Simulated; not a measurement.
F-AlN-H chair under W2COS MXene, AA: electronic bands.

Level of theory: plane-wave DFT, PBE-D3(BJ), built-in PAW. Settings: cutoff 420 eV, 18×18×1 k-mesh, smearing width 0.05 eV, 2 layers, stack of F-AlN-H chair under W2COS MXene, unshifted. The program's warnings: vacuum below Fermi and xc potential rough in thin density. The main runs have no spin polarisation; a magnetic state could lie lower and would change these results. The field series itself is without spin-orbit coupling.

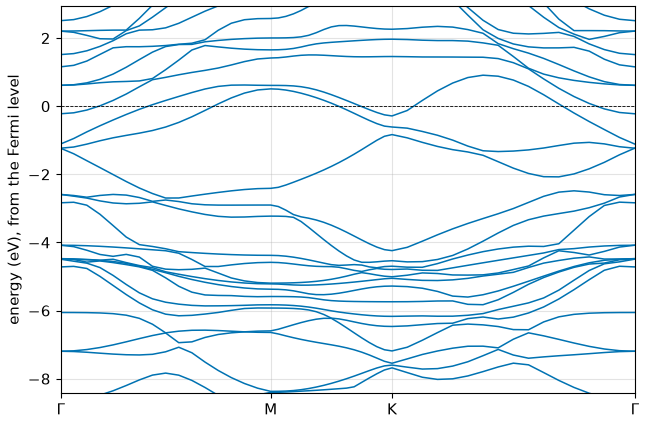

Electronic bands along the path.

Question: What does this show?

Of the bands kept, 3 cross the Fermi level on this path. An even count of 60 valence electrons could fill 30 bands, but bands overlap in energy here, so the system is a metal.

Wall times in the study that this comes from, which may hold more runs than are used here (AlHW2CSNOF, 9 atoms), all on 4 threads of Intel Xeon Platinum 8375C at 2.90GHz (Ice Lake), shared host:

| run | level | k-mesh | cutoff | runs | wall time |
| --- | --- | --- | --- | --- | --- |
| cell relaxation | PBE-D3(BJ) | 12×12×1 | 420 eV | 1 | 2.9 min |
| SCF, bands and DOS | PBE-D3(BJ) | 18×18×1 | 420 eV | 2 | 62 to 77 s each |
| SCF and bands | PBE-D3(BJ) | 18×18×1 | 420 eV | 3 | 38 to 47 s each |
| relaxation of atoms | PBE-D3(BJ) | 12×12×1 | 420 eV | 2 | 43 to 46 s each |
| SCF and bands | PBE, spin-orbit | 12×12×1 | 420 eV | 2 | 2.3 min each |
| SCF and bands (altered settings) | PBE-D3(BJ)+U | 18×18×1 | 1142.9 eV | 1 | 6.5 min |

[Hosts, paths, dates, database ids (printed as entryN), source tags and the programs' standing remarks are cut or masked in the printed files.]

[Maps of the electrostatic potential energy from the program leave out the sawtooth potential of an applied field or a dipole correction, so their vacuum need not be flat; planar profiles and work functions include it.]
